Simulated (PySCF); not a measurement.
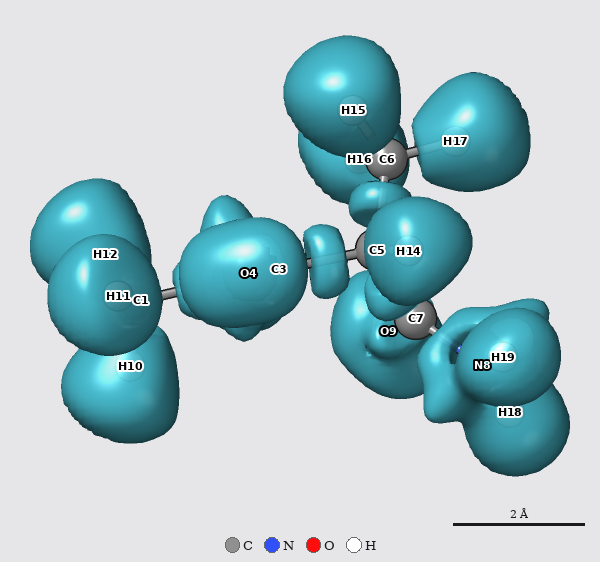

Figure. C$_{5}$H$_{10}$N$_{2}$O$_{2}$. Isosurface of the electron localisation function at 0.75 (cyan), seen across its widest extent. Only the valence region is drawn (cores and ρ < 0.01 e/Å³ removed).

Geometry: GFN2-xTB.

All numbers below come from PBE0/pcSseg-1, SCF density, gas phase, non-relativistic (PySCF).

| atom | x (Å) | y (Å) | z (Å) |
| --- | --- | --- | --- |
| C | 2.8127 | 0.3684 | -0.2277 |
| N | 1.4070 | 0.0499 | -0.2368 |
| C | 0.6616 | 0.0517 | 0.8783 |
| O | 1.0873 | 0.2431 | 1.9986 |
| C | -0.8221 | -0.2724 | 0.6273 |
| C | -0.9632 | -1.7290 | 0.1720 |
| C | -1.3792 | 0.6534 | -0.4384 |
| N | -2.4101 | 1.4296 | -0.0497 |
| O | -0.9336 | 0.6938 | -1.5698 |
| H | 3.0017 | 1.3215 | -0.7258 |
| H | 3.1317 | 0.4357 | 0.8113 |
| H | 3.3792 | -0.4157 | -0.7326 |
| H | 0.9205 | 0.0581 | -1.1264 |
| H | -1.3433 | -0.1315 | 1.5775 |
| H | -0.4731 | -2.3910 | 0.8816 |
| H | -0.5125 | -1.8648 | -0.8079 |
| H | -2.0150 | -2.0018 | 0.1094 |
| H | -2.8040 | 2.0790 | -0.7116 |
| H | -2.7554 | 1.4314 | 0.8930 |

Identify the bonds, lone pairs and shells in this picture.

At this value the surface marks out three regions between bonded C–C atoms (shared pairs), seven regions around hydrogen nuclei, two regions on O in which the atom's valence shell and bonds are merged and two joined regions spread over several atoms (H, N), in which their bonds and any lone pairs are merged.

Values along some short contacts:
C–O (1.21 Å): the ELF peaks at about 0.85 between the atoms: a short, multiple covalent bond. C–N (1.34 Å): the ELF peaks at about 0.90 between the atoms, as expected for a covalent bond.

The PBE0/pcSseg-1 NMR shielding run behind this (19 atoms in its input) took 62 s on one thread of Arm Neoverse V1, with a peak memory of 0.9 GiB. The host was shared with other jobs, which can slow a run.
